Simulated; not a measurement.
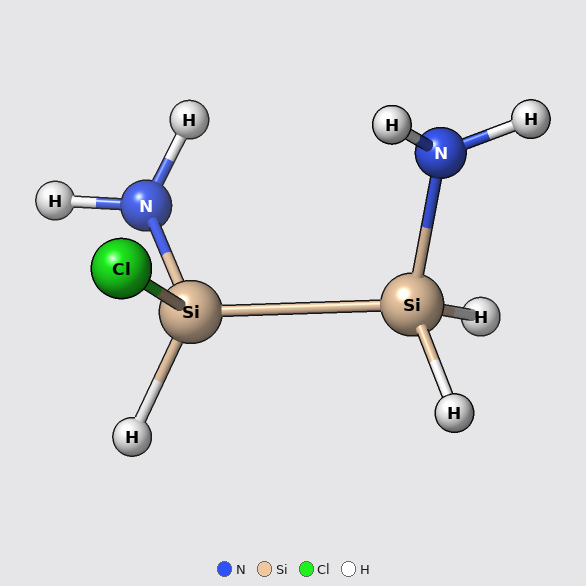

The picture shows the input geometry.

Input file:

```yaml
crystal:
  periodic: [false, false, false]
  atoms:
    - {symbol: N, position_ang: [-0.599155, 1.129218, 1.492133]}
    - {symbol: Si, position_ang: [-0.942938, 0.959388, -0.191760]}
    - {symbol: Si, position_ang: [0.705499, -0.506516, -0.961046]}
    - {symbol: N, position_ang: [0.488230, -2.029672, -0.227651]}
    - {symbol: Cl, position_ang: [2.497937, 0.446039, -0.431695]}
    - {symbol: H, position_ang: [0.337768, 1.394864, 1.756502]}
    - {symbol: H, position_ang: [-1.275481, 1.568122, 2.097340]}
    - {symbol: H, position_ang: [-2.309907, 0.385110, -0.315807]}
    - {symbol: H, position_ang: [-0.913993, 2.213036, -1.006440]}
    - {symbol: H, position_ang: [0.814924, -0.715554, -2.424559]}
    - {symbol: H, position_ang: [0.226914, -2.075726, 0.744797]}
    - {symbol: H, position_ang: [1.047103, -2.823409, -0.497813]}
basis:
  gaussian: {orbitals: "6-31G*"}
magnetization: {spin_polarized: true, initial_magnetization: 0}
hamiltonian: {xc: {name: BLYP}, dispersion: d3bj}
md: {timestep: 0.5 fs, n_steps: 20, ensemble: nvt_nose_hoover, temperature: 500, initial_velocities: maxwell_boltzmann, seed: 325}
```

Command:

```sh
dft run in.yaml --threads 4 --pin off --events-out ev --progress --plain --max-ram 10444MiB
```

What the program printed (its end):

```
mean field -31370.87007043 eV, -1152.8582111490 hartree, gradient 1.4e-5 eV, S^2 0.000000; 1 other end points of the search recorded, 0 dependent functions left out
the calculation of the forces begins
reference -31370.87043187 eV, -1152.8582244317 hartree; 33, 33 occupied and 68, 68 virtual orbitals, 1311 factors
md step    20: t =    10.00 fs  T =   288.9 K  F+E_penalty+E_count = -31371.56927322 eV  E_kin = 0.373481 eV  conserved = -31371.19670363 eV  (32 SCF iters)
Total energy: -31371.56963466 eV, -1152.8839196600 hartree
Atom 0 at    -0.570778     1.069640     1.544241 Å, force     0.318283    -0.331387    -1.416757 eV/Å
Atom 1 at    -0.925050     0.987196    -0.233443 Å, force    -1.028315     0.268068     1.116202 eV/Å
Atom 2 at     0.719054    -0.517560    -0.994001 Å, force    -0.867492     0.227703    -1.012089 eV/Å
Atom 3 at     0.501983    -1.990340    -0.184476 Å, force    -0.617540    -0.273469     0.614783 eV/Å
Atom 4 at     2.468870     0.440166    -0.417325 Å, force     0.940997     0.514579     0.019276 eV/Å
Atom 5 at     0.284602     1.549874     1.773454 Å, force     0.716314     0.289053     0.290765 eV/Å
Atom 6 at    -1.301146     1.409064     2.154065 Å, force    -0.559455     0.198597     0.164608 eV/Å
Atom 7 at    -2.339929     0.521129    -0.092514 Å, force    -0.039523    -0.509435    -0.337448 eV/Å
Atom 8 at    -1.222901     2.243169    -1.053232 Å, force     0.626350    -0.093247     0.119225 eV/Å
Atom 9 at     0.755448    -0.919159    -2.477581 Å, force     0.137403     0.388313     0.609920 eV/Å
Atom 10 at     0.334664    -2.031235     0.820265 Å, force    -0.011465     0.086588     0.060077 eV/Å
Atom 11 at     0.977345    -2.805584    -0.520274 Å, force     0.384444    -0.765364    -0.228560 eV/Å
Dipole moment:    -0.100255    -0.190882     0.210478 e Å
```

Self-consistency was reached.

The run behind this (12 atoms in its input) took 39 s on 4 threads of Arm Neoverse V2. The host was shared, so the time is rough. The program was a development build.
